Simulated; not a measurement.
# Run report: GeH$_{5}$, molecular dynamics (part 1 of 3)

System: GeH$_{5}$, multiplicity 2.
Method: UHF/def2-SVP.

It belongs to a series of runs on one base structure; here: dynamics from the highest image of the converged band.

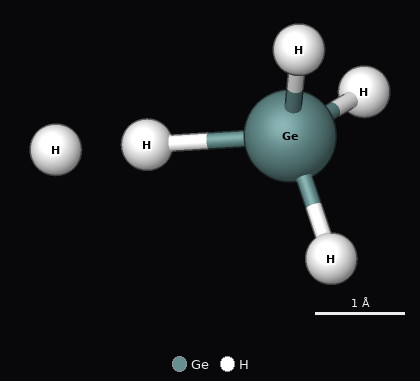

**Figure 1.** The input geometry (ball-and-stick view, seen at a tilt). Sticks mark near contacts.

### Input file
```yaml
crystal:
  periodic: [false, false, false]
  atoms:
    - { symbol: Ge, position_ang: [0.000959, 0.0, -0.000546] }
    - { symbol: H, position_ang: [0.000821, 0.0, 1.699978] }
    - { symbol: H, position_ang: [1.454254, 0.0, -0.489412] }
    - { symbol: H, position_ang: [-0.72476, 1.25804, -0.492212] }
    - { symbol: H, position_ang: [-0.72476, -1.25804, -0.492212] }
    - { symbol: H, position_ang: [-0.004916, 0.0, 2.785803] }
magnetization:
  spin_polarized: true
  initial_magnetization: 1
basis:
  gaussian: { orbitals: def2-SVP }
hamiltonian:
  xc: hf
md:
  timestep: 0.5
  n_steps: 200
  ensemble: nve
  temperature: 300.0
  initial_velocities: maxwell_boltzmann
  seed: 6600
```

Run as:
```bash
dft run input.yaml --threads 1 --pin off --max-ram 2048MiB --backend cpu --events-out ev --progress --plain --runs-dir out
```

### Log
```
Engine: dft, aarch64-unknown-linux-gnu
Functional definition: HF
  exchange = exact_x
  correlation = 0
623 factors; integrals over basis functions are off by at most 3.5e-4 eV
mean field evaluation 1: about -56541.4596 eV, gradient 8.0e0 eV
mean field evaluation 2: about -56541.4717 eV, gradient 8.0e0 eV
mean field evaluation 4: about -56542.2973 eV, gradient 2.0e0 eV
mean field evaluation 8: about -56542.3602 eV, gradient 3.9e-3 eV
mean field -56542.36019205 eV, -2077.8934112697 hartree, gradient 2.2e-5 eV, S^2 0.781216; 0 other end points of the search recorded, 0 dependent functions left out
the calculation of the forces begins
reference -56542.36019205 eV, -2077.8934112697 hartree; 19, 18 occupied and 38, 39 virtual orbitals, 623 factors
md step     0: t =     0.00 fs  T =   300.0 K  F+E_penalty+E_count = -56542.36019205 eV  E_kin = 0.155112 eV  conserved = -56542.20508005 eV  (34 SCF iters)
these checks for a lower state are left out or cut short: starts, cluster_reference, orbital_swaps, neighbouring_geometries, increment
623 factors; integrals over basis functions are off by at most 3.4e-4 eV
mean field evaluation 16: about -56542.3567 eV, gradient 6.8e-5 eV
mean field -56542.35672657 eV, -2077.8932839154 hartree, gradient 1.0e-5 eV, S^2 0.781713; 0 other end points of the search recorded, 0 dependent functions left out
the calculation of the forces begins
reference -56542.35672657 eV, -2077.8932839154 hartree; 19, 18 occupied and 38, 39 virtual orbitals, 623 factors
md step     1: t =     0.50 fs  T =   293.3 K  F+E_penalty+E_count = -56542.35672657 eV  E_kin = 0.151664 eV  conserved = -56542.20506210 eV  (34 SCF iters)
[... from here on the SCF iterations and repeated set-up lines of each step are left out, up to the last step ...]
md step     2: t =     1.00 fs  T =   274.3 K  F+E_penalty+E_count = -56542.34679426 eV  E_kin = 0.141825 eV  conserved = -56542.20496932 eV  (34 SCF iters)
md step     3: t =     1.50 fs  T =   245.9 K  F+E_penalty+E_count = -56542.33193800 eV  E_kin = 0.127127 eV  conserved = -56542.20481125 eV  (34 SCF iters)
md step     4: t =     2.00 fs  T =   212.9 K  F+E_penalty+E_count = -56542.31470520 eV  E_kin = 0.110091 eV  conserved = -56542.20461460 eV  (34 SCF iters)
md step     5: t =     2.50 fs  T =   181.4 K  F+E_penalty+E_count = -56542.29822345 eV  E_kin = 0.093805 eV  conserved = -56542.20441839 eV  (28 SCF iters)
md step     6: t =     3.00 fs  T =   157.3 K  F+E_penalty+E_count = -56542.28559084 eV  E_kin = 0.081327 eV  conserved = -56542.20426413 eV  (27 SCF iters)
md step     7: t =     3.50 fs  T =   145.2 K  F+E_penalty+E_count = -56542.27923867 eV  E_kin = 0.075057 eV  conserved = -56542.20418187 eV  (27 SCF iters)
md step     8: t =     4.00 fs  T =   147.6 K  F+E_penalty+E_count = -56542.28047408 eV  E_kin = 0.076296 eV  conserved = -56542.20417830 eV  (27 SCF iters)
md step     9: t =     4.50 fs  T =   164.7 K  F+E_penalty+E_count = -56542.28937734 eV  E_kin = 0.085144 eV  conserved = -56542.20423337 eV  (27 SCF iters)
md step    10: t =     5.00 fs  T =   195.0 K  F+E_penalty+E_count = -56542.30511338 eV  E_kin = 0.100808 eV  conserved = -56542.20430557 eV  (33 SCF iters)
md step    11: t =     5.50 fs  T =   236.4 K  F+E_penalty+E_count = -56542.32657351 eV  E_kin = 0.122227 eV  conserved = -56542.20434684 eV  (32 SCF iters)
md step    12: t =     6.00 fs  T =   287.8 K  F+E_penalty+E_count = -56542.35312795 eV  E_kin = 0.148803 eV  conserved = -56542.20432451 eV  (23 SCF iters)
md step    13: t =     6.50 fs  T =   349.9 K  F+E_penalty+E_count = -56542.38516100 eV  E_kin = 0.180908 eV  conserved = -56542.20425300 eV  (23 SCF iters)
md step    14: t =     7.00 fs  T =   424.9 K  F+E_penalty+E_count = -56542.42391406 eV  E_kin = 0.219670 eV  conserved = -56542.20424435 eV  (25 SCF iters)
md step    15: t =     7.50 fs  T =   513.2 K  F+E_penalty+E_count = -56542.46991629 eV  E_kin = 0.265345 eV  conserved = -56542.20457108 eV  (24 SCF iters)
md step    16: t =     8.00 fs  T =   606.4 K  F+E_penalty+E_count = -56542.51920289 eV  E_kin = 0.313548 eV  conserved = -56542.20565475 eV  (54 SCF iters)
md step    17: t =     8.50 fs  T =   677.2 K  F+E_penalty+E_count = -56542.55784348 eV  E_kin = 0.350127 eV  conserved = -56542.20771606 eV  (33 SCF iters)
md step    18: t =     9.00 fs  T =   678.0 K  F+E_penalty+E_count = -56542.56038123 eV  E_kin = 0.350545 eV  conserved = -56542.20983658 eV  (33 SCF iters)
md step    19: t =     9.50 fs  T =   573.0 K  F+E_penalty+E_count = -56542.50546249 eV  E_kin = 0.296247 eV  conserved = -56542.20921544 eV  (32 SCF iters)
md step    20: t =    10.00 fs  T =   408.6 K  F+E_penalty+E_count = -56542.41515802 eV  E_kin = 0.211242 eV  conserved = -56542.20391576 eV  (34 SCF iters)
md step    21: t =    10.50 fs  T =   336.2 K  F+E_penalty+E_count = -56542.37309879 eV  E_kin = 0.173827 eV  conserved = -56542.19927217 eV  (33 SCF iters)
md step    22: t =    11.00 fs  T =   468.6 K  F+E_penalty+E_count = -56542.44474864 eV  E_kin = 0.242271 eV  conserved = -56542.20247770 eV  (36 SCF iters)
md step    23: t =    11.50 fs  T =   727.4 K  F+E_penalty+E_count = -56542.58489463 eV  E_kin = 0.376112 eV  conserved = -56542.20878231 eV  (32 SCF iters)
md step    24: t =    12.00 fs  T =   943.0 K  F+E_penalty+E_count = -56542.69847518 eV  E_kin = 0.487553 eV  conserved = -56542.21092232 eV  (32 SCF iters)
md step    25: t =    12.50 fs  T =  1032.7 K  F+E_penalty+E_count = -56542.74324485 eV  E_kin = 0.533935 eV  conserved = -56542.20930986 eV  (32 SCF iters)
md step    26: t =    13.00 fs  T =  1020.4 K  F+E_penalty+E_count = -56542.73447963 eV  E_kin = 0.527582 eV  conserved = -56542.20689808 eV  (31 SCF iters)
md step    27: t =    13.50 fs  T =   966.6 K  F+E_penalty+E_count = -56542.70489997 eV  E_kin = 0.499784 eV  conserved = -56542.20511587 eV  (33 SCF iters)
md step    28: t =    14.00 fs  T =   922.7 K  F+E_penalty+E_count = -56542.68115609 eV  E_kin = 0.477090 eV  conserved = -56542.20406586 eV  (34 SCF iters)
md step    29: t =    14.50 fs  T =   921.5 K  F+E_penalty+E_count = -56542.67993693 eV  E_kin = 0.476459 eV  conserved = -56542.20347797 eV  (36 SCF iters)
md step    30: t =    15.00 fs  T =   981.7 K  F+E_penalty+E_count = -56542.71079679 eV  E_kin = 0.507564 eV  conserved = -56542.20323293 eV  (35 SCF iters)
md step    31: t =    15.50 fs  T =  1110.0 K  F+E_penalty+E_count = -56542.77749430 eV  E_kin = 0.573938 eV  conserved = -56542.20355601 eV  (34 SCF iters)
md step    32: t =    16.00 fs  T =  1295.2 K  F+E_penalty+E_count = -56542.87468855 eV  E_kin = 0.669696 eV  conserved = -56542.20499253 eV  (33 SCF iters)
md step    33: t =    16.50 fs  T =  1494.1 K  F+E_penalty+E_count = -56542.98054763 eV  E_kin = 0.772524 eV  conserved = -56542.20802363 eV  (33 SCF iters)
md step    34: t =    17.00 fs  T =  1623.9 K  F+E_penalty+E_count = -56543.05163358 eV  E_kin = 0.839604 eV  conserved = -56542.21202963 eV  (32 SCF iters)
md step    35: t =    17.50 fs  T =  1591.2 K  F+E_penalty+E_count = -56543.03632151 eV  E_kin = 0.822695 eV  conserved = -56542.21362632 eV  (31 SCF iters)
md step    36: t =    18.00 fs  T =  1393.0 K  F+E_penalty+E_count = -56542.92792049 eV  E_kin = 0.720218 eV  conserved = -56542.20770201 eV  (31 SCF iters)
md step    37: t =    18.50 fs  T =  1217.5 K  F+E_penalty+E_count = -56542.82764119 eV  E_kin = 0.629478 eV  conserved = -56542.19816294 eV  (31 SCF iters)
md step    38: t =    19.00 fs  T =  1298.3 K  F+E_penalty+E_count = -56542.87119881 eV  E_kin = 0.671266 eV  conserved = -56542.19993298 eV  (26 SCF iters)
md step    39: t =    19.50 fs  T =  1593.9 K  F+E_penalty+E_count = -56543.03415994 eV  E_kin = 0.824114 eV  conserved = -56542.21004567 eV  (31 SCF iters)
md step    40: t =    20.00 fs  T =  1846.3 K  F+E_penalty+E_count = -56543.16878291 eV  E_kin = 0.954608 eV  conserved = -56542.21417509 eV  (31 SCF iters)
md step    41: t =    20.50 fs  T =  1907.5 K  F+E_penalty+E_count = -56543.19791630 eV  E_kin = 0.986248 eV  conserved = -56542.21166842 eV  (32 SCF iters)
md step    42: t =    21.00 fs  T =  1812.9 K  F+E_penalty+E_count = -56543.14498892 eV  E_kin = 0.937352 eV  conserved = -56542.20763661 eV  (32 SCF iters)
md step    43: t =    21.50 fs  T =  1666.0 K  F+E_penalty+E_count = -56543.06598722 eV  E_kin = 0.861369 eV  conserved = -56542.20461872 eV  (35 SCF iters)
md step    44: t =    22.00 fs  T =  1554.9 K  F+E_penalty+E_count = -56543.00690087 eV  E_kin = 0.803935 eV  conserved = -56542.20296620 eV  (34 SCF iters)
md step    45: t =    22.50 fs  T =  1531.0 K  F+E_penalty+E_count = -56542.99406750 eV  E_kin = 0.791590 eV  conserved = -56542.20247708 eV  (36 SCF iters)
md step    46: t =    23.00 fs  T =  1609.4 K  F+E_penalty+E_count = -56543.03526492 eV  E_kin = 0.832139 eV  conserved = -56542.20312625 eV  (35 SCF iters)
md step    47: t =    23.50 fs  T =  1768.9 K  F+E_penalty+E_count = -56543.11973855 eV  E_kin = 0.914575 eV  conserved = -56542.20516401 eV  (35 SCF iters)
md step    48: t =    24.00 fs  T =  1946.8 K  F+E_penalty+E_count = -56543.21531553 eV  E_kin = 1.006549 eV  conserved = -56542.20876688 eV  (34 SCF iters)
md step    49: t =    24.50 fs  T =  2041.6 K  F+E_penalty+E_count = -56543.26853329 eV  E_kin = 1.055591 eV  conserved = -56542.21294242 eV  (32 SCF iters)
md step    50: t =    25.00 fs  T =  1955.5 K  F+E_penalty+E_count = -56543.22483347 eV  E_kin = 1.011074 eV  conserved = -56542.21375904 eV  (33 SCF iters)
md step    51: t =    25.50 fs  T =  1708.0 K  F+E_penalty+E_count = -56543.08943331 eV  E_kin = 0.883099 eV  conserved = -56542.20633434 eV  (33 SCF iters)
md step    52: t =    26.00 fs  T =  1520.6 K  F+E_penalty+E_count = -56542.98333203 eV  E_kin = 0.786194 eV  conserved = -56542.19713845 eV  (32 SCF iters)
md step    53: t =    26.50 fs  T =  1614.0 K  F+E_penalty+E_count = -56543.03563789 eV  E_kin = 0.834508 eV  conserved = -56542.20112979 eV  (28 SCF iters)
md step    54: t =    27.00 fs  T =  1896.1 K  F+E_penalty+E_count = -56543.19167613 eV  E_kin = 0.980347 eV  conserved = -56542.21132877 eV  (33 SCF iters)
md step    55: t =    27.50 fs  T =  2099.5 K  F+E_penalty+E_count = -56543.29962954 eV  E_kin = 1.085508 eV  conserved = -56542.21412108 eV  (33 SCF iters)
md step    56: t =    28.00 fs  T =  2107.3 K  F+E_penalty+E_count = -56543.30041565 eV  E_kin = 1.089567 eV  conserved = -56542.21084845 eV  (32 SCF iters)
md step    57: t =    28.50 fs  T =  1979.4 K  F+E_penalty+E_count = -56543.23013988 eV  E_kin = 1.023426 eV  conserved = -56542.20671428 eV  (35 SCF iters)
md step    58: t =    29.00 fs  T =  1825.3 K  F+E_penalty+E_count = -56543.14763409 eV  E_kin = 0.943746 eV  conserved = -56542.20388816 eV  (35 SCF iters)
md step    59: t =    29.50 fs  T =  1729.1 K  F+E_penalty+E_count = -56543.09656573 eV  E_kin = 0.894014 eV  conserved = -56542.20255191 eV  (35 SCF iters)
md step    60: t =    30.00 fs  T =  1733.1 K  F+E_penalty+E_count = -56543.09856008 eV  E_kin = 0.896098 eV  conserved = -56542.20246225 eV  (26 SCF iters)
md step    61: t =    30.50 fs  T =  1840.5 K  F+E_penalty+E_count = -56543.15518801 eV  E_kin = 0.951618 eV  conserved = -56542.20356999 eV  (27 SCF iters)
md step    62: t =    31.00 fs  T =  2016.3 K  F+E_penalty+E_count = -56543.24856167 eV  E_kin = 1.042489 eV  conserved = -56542.20607291 eV  (26 SCF iters)
md step    63: t =    31.50 fs  T =  2184.8 K  F+E_penalty+E_count = -56543.33958456 eV  E_kin = 1.129608 eV  conserved = -56542.20997644 eV  (24 SCF iters)
md step    64: t =    32.00 fs  T =  2238.9 K  F+E_penalty+E_count = -56543.37134869 eV  E_kin = 1.157577 eV  conserved = -56542.21377140 eV  (23 SCF iters)
md step    65: t =    32.50 fs  T =  2097.5 K  F+E_penalty+E_count = -56543.29734007 eV  E_kin = 1.084481 eV  conserved = -56542.21285878 eV  (22 SCF iters)
md step    66: t =    33.00 fs  T =  1828.6 K  F+E_penalty+E_count = -56543.14919107 eV  E_kin = 0.945474 eV  conserved = -56542.20371681 eV  (23 SCF iters)
md step    67: t =    33.50 fs  T =  1686.2 K  F+E_penalty+E_count = -56543.06846919 eV  E_kin = 0.871837 eV  conserved = -56542.19663261 eV  (24 SCF iters)
md step    68: t =    34.00 fs  T =  1836.7 K  F+E_penalty+E_count = -56543.15322799 eV  E_kin = 0.949632 eV  conserved = -56542.20359581 eV  (24 SCF iters)
md step    69: t =    34.50 fs  T =  2116.6 K  F+E_penalty+E_count = -56543.30714255 eV  E_kin = 1.094348 eV  conserved = -56542.21279408 eV  (23 SCF iters)
md step    70: t =    35.00 fs  T =  2271.1 K  F+E_penalty+E_count = -56543.38802143 eV  E_kin = 1.174234 eV  conserved = -56542.21378729 eV  (31 SCF iters)
md step    71: t =    35.50 fs  T =  2230.0 K  F+E_penalty+E_count = -56543.36300773 eV  E_kin = 1.152986 eV  conserved = -56542.21002131 eV  (24 SCF iters)
md step    72: t =    36.00 fs  T =  2073.2 K  F+E_penalty+E_count = -56543.27805553 eV  E_kin = 1.071936 eV  conserved = -56542.20611932 eV  (24 SCF iters)
md step    73: t =    36.50 fs  T =  1907.7 K  F+E_penalty+E_count = -56543.18997622 eV  E_kin = 0.986365 eV  conserved = -56542.20361129 eV  (25 SCF iters)
md step    74: t =    37.00 fs  T =  1809.2 K  F+E_penalty+E_count = -56543.13791385 eV  E_kin = 0.935416 eV  conserved = -56542.20249770 eV  (26 SCF iters)
md step    75: t =    37.50 fs  T =  1812.7 K  F+E_penalty+E_count = -56543.13985082 eV  E_kin = 0.937263 eV  conserved = -56542.20258823 eV  (27 SCF iters)
md step    76: t =    38.00 fs  T =  1915.6 K  F+E_penalty+E_count = -56543.19432670 eV  E_kin = 0.990416 eV  conserved = -56542.20391051 eV  (35 SCF iters)
md step    77: t =    38.50 fs  T =  2075.7 K  F+E_penalty+E_count = -56543.27993612 eV  E_kin = 1.073222 eV  conserved = -56542.20671389 eV  (33 SCF iters)
md step    78: t =    39.00 fs  T =  2209.7 K  F+E_penalty+E_count = -56543.35332993 eV  E_kin = 1.142507 eV  conserved = -56542.21082265 eV  (24 SCF iters)
md step    79: t =    39.50 fs  T =  2208.5 K  F+E_penalty+E_count = -56543.35596432 eV  E_kin = 1.141861 eV  conserved = -56542.21410325 eV  (23 SCF iters)
md step    80: t =    40.00 fs  T =  2011.5 K  F+E_penalty+E_count = -56543.25144345 eV  E_kin = 1.040044 eV  conserved = -56542.21139929 eV  (23 SCF iters)
md step    81: t =    40.50 fs  T =  1733.5 K  F+E_penalty+E_count = -56543.09752891 eV  E_kin = 0.896273 eV  conserved = -56542.20125551 eV  (24 SCF iters)
md step    82: t =    41.00 fs  T =  1641.0 K  F+E_penalty+E_count = -56543.04553130 eV  E_kin = 0.848466 eV  conserved = -56542.19706540 eV  (26 SCF iters)
md step    83: t =    41.50 fs  T =  1831.1 K  F+E_penalty+E_count = -56543.15285685 eV  E_kin = 0.946753 eV  conserved = -56542.20610355 eV  (25 SCF iters)
md step    84: t =    42.00 fs  T =  2087.0 K  F+E_penalty+E_count = -56543.29268147 eV  E_kin = 1.079060 eV  conserved = -56542.21362195 eV  (23 SCF iters)
md step    85: t =    42.50 fs  T =  2185.5 K  F+E_penalty+E_count = -56543.34291873 eV  E_kin = 1.129989 eV  conserved = -56542.21292925 eV  (23 SCF iters)
md step    86: t =    43.00 fs  T =  2103.8 K  F+E_penalty+E_count = -56543.29655203 eV  E_kin = 1.087758 eV  conserved = -56542.20879361 eV  (23 SCF iters)
md step    87: t =    43.50 fs  T =  1938.7 K  F+E_penalty+E_count = -56543.20755174 eV  E_kin = 1.002392 eV  conserved = -56542.20515931 eV  (25 SCF iters)
md step    88: t =    44.00 fs  T =  1792.8 K  F+E_penalty+E_count = -56543.12997755 eV  E_kin = 0.926932 eV  conserved = -56542.20304563 eV  (26 SCF iters)
md step    89: t =    44.50 fs  T =  1730.9 K  F+E_penalty+E_count = -56543.09728352 eV  E_kin = 0.894968 eV  conserved = -56542.20231556 eV  (26 SCF iters)
md step    90: t =    45.00 fs  T =  1776.9 K  F+E_penalty+E_count = -56543.12148224 eV  E_kin = 0.918703 eV  conserved = -56542.20277910 eV  (27 SCF iters)
md step    91: t =    45.50 fs  T =  1915.9 K  F+E_penalty+E_count = -56543.19511886 eV  E_kin = 0.990607 eV  conserved = -56542.20451166 eV  (25 SCF iters)
md step    92: t =    46.00 fs  T =  2094.3 K  F+E_penalty+E_count = -56543.29056096 eV  E_kin = 1.082848 eV  conserved = -56542.20771316 eV  (24 SCF iters)
```

The run behind this (6 atoms in its input) needed 2 min (wall time) on one thread of Arm Neoverse V1, with a peak memory of 0.11 GiB. The host was shared, so the time is rough. The program was a development build.
